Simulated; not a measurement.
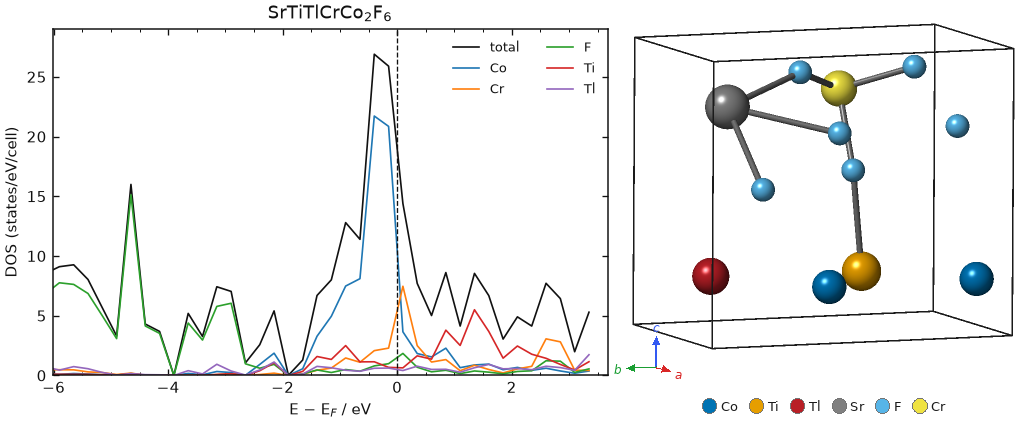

Density of states, beside the structure. Energies are counted from the Fermi level. The partial curves are projected on Löwdin-orthogonalised atomic shells.

System: SrTiTlCrCo2F6 (interface cell), 12 atoms in the cell.

Computed with an electronic-structure code: DFT with PBE, PAW plane waves, no spin polarisation, 4×3×3 k mesh, Fermi-Dirac smearing of 0.1 eV.

Q: What is the density of states at the Fermi level?

A: It is a metal. The density of states at the Fermi level isn't well fixed here: it changes fast, and within 0.3 eV it runs from 9 to 26 per eV and cell.

Q: Where is the tallest peak in the window, and which states make it?

A: The tallest peak in the window is at −0.4 eV; by projected weight it is Co (80 %).

Q: Which states dominate at the Fermi level?

A: By projected weight, the states within 0.3 eV of the Fermi level are Co (60 %) and Cr (25 %).

The run has no spin polarisation, so a magnetic state may lie lower. The atoms aren't at rest in this cell (largest force 5.1 eV/Å), so the relaxed material can differ. Spin-orbit coupling is left out, which matters for Tl.

Cost: the run behind this (12 atoms in its input) took 46 s on 2 threads (processor not recorded). The program was a development build.
